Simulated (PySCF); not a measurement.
**C$_{7}$H$_{14}$AlNO (AlMe2(acnac)): density, localisation and related maps**

```yaml
atoms:
  - { symbol: Al, position_ang: [1.1798, 0.1428, 0.8899] }
  - { symbol: C, position_ang: [0.9102, 0.2080, 2.8373] }
  - { symbol: H, position_ang: [-0.1578, 0.2507, 3.1109] }
  - { symbol: H, position_ang: [1.3957, 1.0919, 3.2861] }
  - { symbol: H, position_ang: [1.3396, -0.6732, 3.3461] }
  - { symbol: C, position_ang: [3.0056, 0.1594, 0.1607] }
  - { symbol: H, position_ang: [3.0186, 0.1661, -0.9425] }
  - { symbol: H, position_ang: [3.5905, -0.7189, 0.4866] }
  - { symbol: H, position_ang: [3.5676, 1.0477, 0.4974] }
  - { symbol: O, position_ang: [0.1312, 1.4145, 0.0552] }
  - { symbol: C, position_ang: [-0.8928, 1.2731, -0.6998] }
  - { symbol: C, position_ang: [-1.5129, 2.5484, -1.1787] }
  - { symbol: C, position_ang: [-1.4223, 0.0408, -1.0751] }
  - { symbol: C, position_ang: [-0.8908, -1.2066, -0.6712] }
  - { symbol: C, position_ang: [-1.5615, -2.4599, -1.1588] }
  - { symbol: N, position_ang: [0.1578, -1.3199, 0.1164] }
  - { symbol: H, position_ang: [-2.3799, 2.3819, -1.8293] }
  - { symbol: H, position_ang: [-1.8170, 3.1482, -0.3068] }
  - { symbol: H, position_ang: [-0.7542, 3.1363, -1.7178] }
  - { symbol: H, position_ang: [-2.2954, 0.0341, -1.7258] }
  - { symbol: H, position_ang: [-2.3662, -2.2472, -1.8725] }
  - { symbol: H, position_ang: [-1.9898, -3.0106, -0.3061] }
  - { symbol: H, position_ang: [-0.8264, -3.1207, -1.6441] }
  - { symbol: H, position_ang: [0.4127, -2.2873, 0.3016] }
```

Geometry: PBE0-D3(BJ)/def2-SVP.

These are results of CAM-B3LYP/def2-SVPD, SCF density, gas phase in PySCF 2.14.0, not measurements.

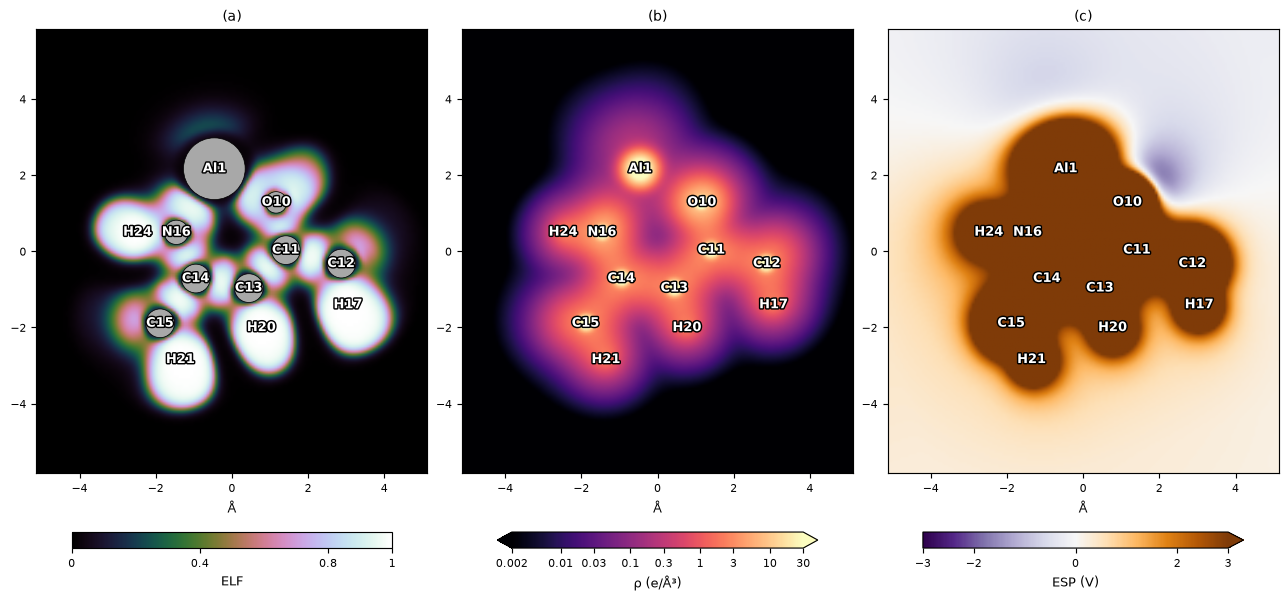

Figure 1. (a) electron localisation function; (b) total electron density; (c) electrostatic potential on the plane of atoms C14, C13 and H20. Grey discs cover the atomic cores in the ELF map.

### What does the map show?

The plane passes through Al, O, C, N and H nuclei. C–O (1.28 Å): the density is about 2.8 e/Å³ at the midpoint; the ELF peaks at about 0.90 between the atoms (a polar covalent bond). C–N (1.32 Å): ρ is about 2.6 e/Å³ halfway; the ELF peaks at about 0.90 between the atoms (localised, covalent bonding). C–C (1.39 Å): the density is about 2.1 e/Å³ at the midpoint; the ELF peaks at about 0.95 between the atoms, as expected for localised, covalent bonding. Al–O (1.85 Å): ρ at the midpoint is about 0.6 e/Å³; the ELF peaks at about 0.90 in the valence shell of O, 0.6 Å from its nucleus, and is about 0.50 at the midpoint. Al–N (1.94 Å): ρ is about 0.61 e/Å³ halfway; the ELF peaks at about 0.95 in the valence shell of N, 0.7 Å from its nucleus, and is about 0.75 at the midpoint. The ELF also peaks beside O10, away from the bonds: lone-pair regions. In this plane, outside the dense part of the molecule, the potential is most negative (−1.6 V) near O10.

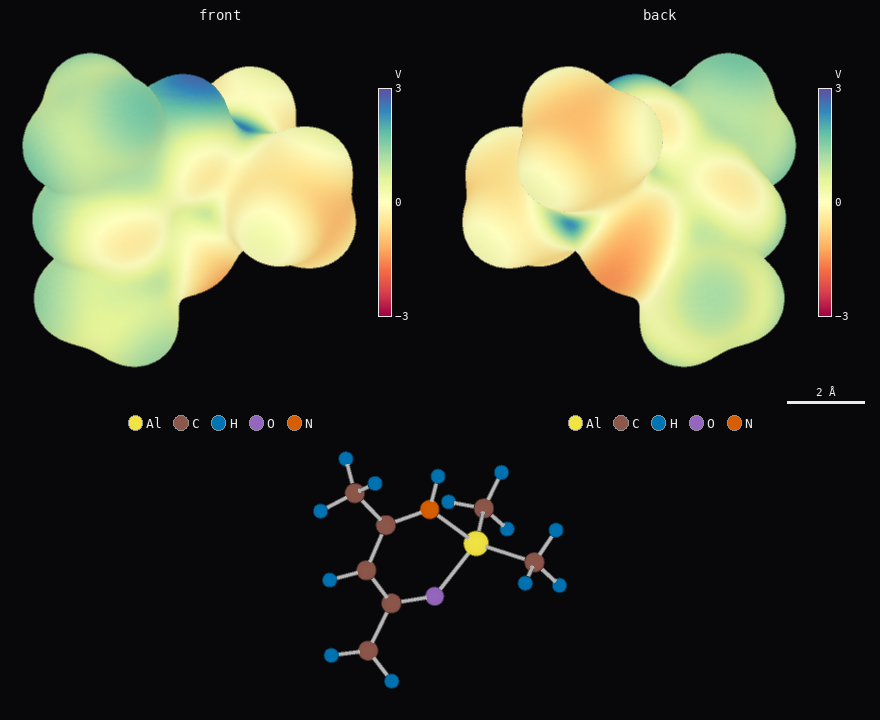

Figure 2. The electrostatic potential painted on the density surface at 0.004 e/bohr³, seen from the front and from behind; the colour scale runs from red (negative) to blue (positive). The bare structure is drawn below in the same view.

### Where is the surface potential most negative and most positive?

The most negative region (about −1.4 V) lies over O10, the most positive (about +2.5 V) over Al1 and H24. O10 is a likely acceptor of a hydrogen bond.

Timing: the TDDFT CAM-B3LYP/def2-SVPD run behind this (24 atoms in its input) took 1.9 min on 2 threads of Intel Xeon Platinum 8375C, with a peak memory of 2.2 GiB. The host was shared with other jobs, which can slow a run.
